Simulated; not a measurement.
# One crystal, many levels of theory: MoSSe/WS2 (heterobilayer), part 2 of 2

Which level of theory is worth its cost for the gap of MoSSe/WS2 (heterobilayer)?

Density functionals, hybrids and G0W0, plane waves, PAW. Known limits of the many-body steps: not at the basis limit; coarse mesh for a sheet; no spin-orbit coupling.

So far. Step 2 (LDA on the 9×9×1 mesh): The gap is indirect, with the least direct gap 0.70 eV higher. Step 3 (LDA+SOC on the 9×9×1 mesh): The gap stands −0.02 eV against LDA.

### 4. HSE06 on the 9×9×1 mesh

The screened hybrid is the usual rung above semilocal functionals: a quarter of exact exchange, cut off beyond a few ångström.

This step: DFT, HSE06, plane waves, PAW; PAW set soft_1.

The input, input.yaml:

```yaml
crystal:
  lattice:
    - [3.1550065893, 0.0, 0.0]
    - [-1.5775032947, 2.7323158554, 0.0]
    - [0.0, 0.0, 41.7]
  atoms:
    - { symbol: Mo, position: [0.3333333333, 0.6666666667, 0.4301214285] }
    - { symbol: S, position: [0.6666666667, 0.3333333333, 0.4668163373] }
    - { symbol: Se, position: [0.6666666667, 0.3333333333, 0.3893680195] }
    - { symbol: W, position: [0.0, 0.0, 0.5734614976] }
    - { symbol: S, position: [0.3333333333, 0.6666666667, 0.6106319805] }
    - { symbol: S, position: [0.3333333333, 0.6666666667, 0.5362741724] }
  periodic: [true, true, false]
kpoints:
  mp_grid: { grid: [9, 9, 1] }
  band_path:
    path:
      - [0.0, 0.0, 0.0]
      - [0.5, 0.0, 0.0]
      - [0.3333333333, 0.3333333333, 0.0]
      - [0.1666666667, 0.1666666667, 0.0]
    npoints: 1
hamiltonian:
  xc: hse06
  pseudopotentials: { kind: paw, paw: { folder: soft_1 } }
scf:
  occupations: { method: fixed }
  n_extra_bands: 6
output:
  eigenvalues: true
  write_density: true
  write_potential: true
  elf: true
  volumetric_format: npy
```

Started as:

```console
dft run input.yaml --threads 2 --pin off --max-ram 92160MiB --backend cuda --events-out ev --progress --plain --runs-dir out --devices 1 --max-vram 13GiB
```

Numbers of over 12 decimals in the logs are rounded to 6 here.

The log of the run:

```text
[...]
GPUs: using 1 of 1 available (devices: 1).
[...]
davidson cushion auto → on  (no smearing: the cushion is to keep the highest requested band from converging to the state above it; pin scf.eigensolver.cushion to override)
[...]
GPU FFT provider: cuFFT
GPU libraries: cuBLAS 13.8.2, cuFFT 12.4.0, cuSOLVER 12.3.4
Crystal: 6 atoms, lattice volume = 359.474 Å³
Basis set: ecut = 420 eV, 6919 PW (Γ)
[...]
k-point 0: bands = [... 27 lower, -7.2773, -7.2773, -6.3317, -5.2235, -2.2840, -2.2840, -2.0101, -2.0101, ... 2 higher]
  k-point 1: bands = [... 27 lower, -7.4114, -7.2330, -6.3667, -5.5638, -2.6539, -2.4741, -2.2834, -2.2131, ... 2 higher]
  k-point 2: bands = [... 27 lower, -7.7062, -7.4595, -6.7890, -6.4627, -3.4362, -2.7745, -2.6991, -2.3635, ... 2 higher]
  k-point 11: bands = [... 27 lower, -8.7110, -8.4626, -6.0321, -5.7029, -3.6658, -3.3574, -2.5464, -1.8887, ... 2 higher]
  the weakly bound empty levels are not read free of the cell's end (exact_exchange)
[key lines of the parts left out:]
Free energy (F): -23527.914452 eV
Fermi energy:    -5.223499 eV
```

Wall time 64 s (1 × NVIDIA H100 80GB HBM3 (shared by 6 runs) with 2 threads of AMD EPYC 7R13 (Zen 3), shared host); peak memory 2.1 GiB; 88 s of CPU time.

Numbers from this step:

- gap: 1.459 eV
- valence top at: Γ
- conduction bottom at: k = (0.167, 0.167, 0.000)
- least direct gap: 2.037 eV
- ionisation potential (top face): 5.647 eV
- electron affinity (top face): 4.187 eV

The gap stands +0.58 eV against LDA.

### 5. G0W0@LDA, 9×9×1 mesh, 530 empty bands, screening to 75 eV, PAW set soft_1 files

Now the one-shot GW correction: screening in the RPA, then the self-energy of the levels asked for. This step takes PAW set soft_1 files.

This step: G0W0 on LDA, plane waves, PAW; PAW set soft_1.

The input, input.yaml:

```yaml
crystal:
  lattice:
    - [3.1550065893, 0.0, 0.0]
    - [-1.5775032947, 2.7323158554, 0.0]
    - [0.0, 0.0, 41.7]
  atoms:
    - { symbol: Mo, position: [0.3333333333, 0.6666666667, 0.4301214285] }
    - { symbol: S, position: [0.6666666667, 0.3333333333, 0.4668163373] }
    - { symbol: Se, position: [0.6666666667, 0.3333333333, 0.3893680195] }
    - { symbol: W, position: [0.0, 0.0, 0.5734614976] }
    - { symbol: S, position: [0.3333333333, 0.6666666667, 0.6106319805] }
    - { symbol: S, position: [0.3333333333, 0.6666666667, 0.5362741724] }
  periodic: [true, true, false]
kpoints:
  mp_grid: { grid: [9, 9, 1] }
hamiltonian:
  xc: lda
  pseudopotentials: { kind: paw, paw: { folder: soft_1 }, xc_functional: pbe }
scf:
  occupations: { method: fixed }
  convergence: { dr2_threshold: 1.0e-10 }
gw:
  n_empty_bands: 530
  ecut_chi: 75.0
  qp_bands: [v2, c2]
  qp_kpoints: band_edges
  screening: { model: contour_deformation }
```

The log of the run:

```text
GPUs: using 1 of 1 available (devices: 1).
[...]
GPU FFT provider: cuFFT
GPU libraries: cuBLAS 13.8.2, cuFFT 12.4.0, cuSOLVER 12.3.4
Crystal: 6 atoms, lattice volume = 359.474 Å³
Basis set: ecut = 420 eV, 6919 PW (Γ)
Bands: 38, of which v1, the nominal top of the filled ones, is band 31 counted from 1 (30 counted from 0)
Symmetry: 6 space group operations
[...]
k-points: 12 of 81 (time reversal used)
[...]
4    33     -3.2676   -14.7180    -4.5186   -20.0950  0.7182    -2.3836    -2.4091  root *
[...]
11    30     -5.8766   -19.0368     0.4769   -18.8459  0.7340    -5.5917    -5.5905  root
    11    31     -5.5952   -18.9231     0.4686   -18.6179  0.7487    -5.4322    -5.4318  root
    11    32     -4.0174   -16.0638    -3.8343   -20.7874  0.7292    -3.1079    -3.1282  root
    11    33     -3.7532   -15.8112    -3.5627   -20.2031  0.7499    -2.9101    -2.9241  root
[key lines of the parts left out:]
SCF converged after 18 iterations
Free energy (F): -22970.631599 eV
Fermi energy:    -5.072855 eV
```

Run time: 1.8 min. Hardware: 1 × NVIDIA H100 80GB HBM3 (shared by 6 runs) with 2 threads; peak memory 2.8 GiB.

Numbers from this step:

- bands summed: 561
- plane waves in the screening matrix: 515
- G0W0 gap on the mesh: 1.572 eV
- k of the valence top: 0, 0, 0
- k of the conduction bottom: 0.1111, 0.2222, 0
- starting gap on the mesh: 0.9476 eV
- least direct G0W0 gap on the computed points: 2.304 eV

The gap on the mesh goes from 0.95 eV to 1.57 eV, a correction of +0.62 eV. Between the two edge states, bare exchange in place of the xc potential would open the gap by 4.96 eV, and correlation takes back 4.34 eV. The start differs from the 0.88 eV found before because this mesh misses an edge.

### 6. Gap and cost by level

Times are wall times on 1 × NVIDIA H100 80GB HBM3 (shared by 6 runs) with 2 threads of AMD EPYC 7R13 (Zen 3), shared host, good to a factor of about two. G0W0 rows are gaps on the mesh, lowered by the amount that the mesh misses the start's edges, a rough step that assumes the same correction there, and left as they are where G0W0 moved an edge. Each GW time includes its own self-consistent start, and the row with a band path holds that path's cost.

```csv
level,mesh,"empty bands, cutoff",gap (eV),least direct gap (eV),time
LDA,9×9×1,-,0.88,1.58,7.7 s
LDA+SOC,9×9×1,-,0.86,1.35,12 s
HSE06,9×9×1,-,1.46,2.04,64 s
G0W0@LDA,9×9×1,"530, 75 eV",1.50,-,1.8 min
```

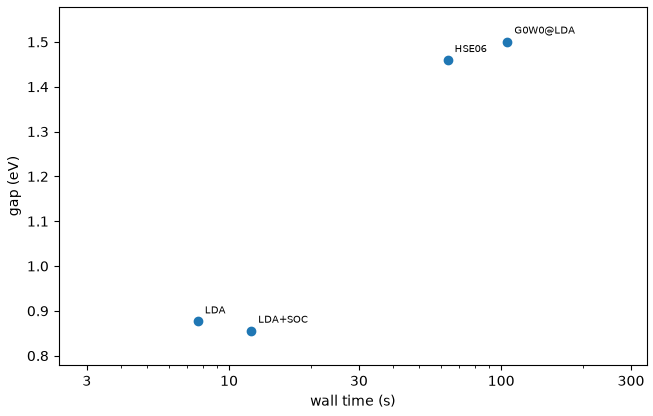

Gap against wall time for each level.

### 7. What came out

```json
{
 "LDA": "0.88 eV",
 "LDA+SOC": "0.86 eV",
 "HSE06": "1.46 eV",
 "G0W0@LDA": "1.50 eV (561 bands)",
 "how G0W0 is read": "gap on the mesh, lowered by the amount that the mesh misses the start's edges, a rough step that assumes the same correction there",
 "known limits": "not at the basis limit; coarse mesh for a sheet; no spin-orbit coupling"
}
```

What this shows: The lowest rung within 0.25 eV of G0W0@LDA is HSE06 (1.46 eV). Of the functionals, HSE06 lies nearest G0W0@LDA (−0.04 eV). Spin-orbit coupling changes the LDA gap by −0.02 eV; only rows marked SOC hold it. Bands and cutoff are finite, so the gap is not at the basis limit. The miss can reach some tenths of an eV and take either sign; the mesh is an error of its own. The mesh in the plane is coarse for a sheet; gap and any exciton binding can still move on denser ones.

[Paths, hosts, dates, memory and timing lines, banners, echoed tables and standing remarks are left out of the program output.]

[Logs are printed without paths, hosts, clocks, repeated set-up lines and the standing remarks that a program may print on its own settings, such as how far it seeks lower states.]

[Runs of the session that timed out or met a known fault of the program may be left out.]

[Cells called generated may have been cut or substituted from an entry of the Crystallography Open Database or the Materials Project.]

[Hosts, paths, dates, database ids (printed as entryN), source tags and the programs' standing remarks are cut or masked in the printed files.]
